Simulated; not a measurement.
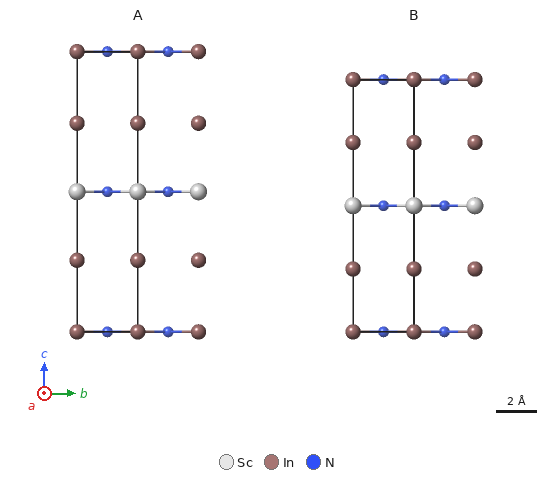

Two geometries of a crystal of ScIn₃N₂ (a generated structure, set up in P4/mmm) (coarse preliminary run), drawn at one scale. One is the start of a relaxation, the other its converged end. A ball-and-stick model of the cell of the calculation, repeated 1 × 2 × 1 with one cell outlined, seen along the a axis.

The calculation used an electronic-structure code, DFT PBE, scalar-relativistic, plane waves, PAW. Settings: plane-wave cutoff 420 eV; k-point mesh 6 × 6 × 2; occupations gaussian; smearing width 0.1 eV; collinear spin; cell and atoms relaxed; force threshold 0.04 eV/Å; at most 70 steps.

### Which of the two is the end point?

Structure A is the relaxed one. Over 4 accepted moves (6 points after the start) the energy falls by 0.185 eV per cell of the calculation. The largest force component goes from 0.075 to 0.0063 eV/Å. The pressure goes from 1.73 to 0.13 GPa. At 2 points the geometry stayed and the basis and grid were re-selected for the new cell (energy shift of 27.2 meV per cell of the calculation at most each time). The largest moves relative to the cell, 0.087 Å, are those of In atoms. N and Sc stay in place. The drawn cell changes as follows: a = b 3.082 → 3.072 Å (−0.3 %), c 12.759 → 14.174 Å (+11.1 %); the volume changes by +10.4 %. Among the contacts that change: Sc–Sc 3.082 → 3.072 Å, In–N 2.179 → 2.172 Å, N–Sc 2.179 → 2.172 Å. The space group stays P4/mmm (No. 123). The program noted that the starting moments weren't kept. Cost: 3.5 min on 1 thread of AMD EPYC 7571, with other jobs on the host, peak memory 0.57 GiB.
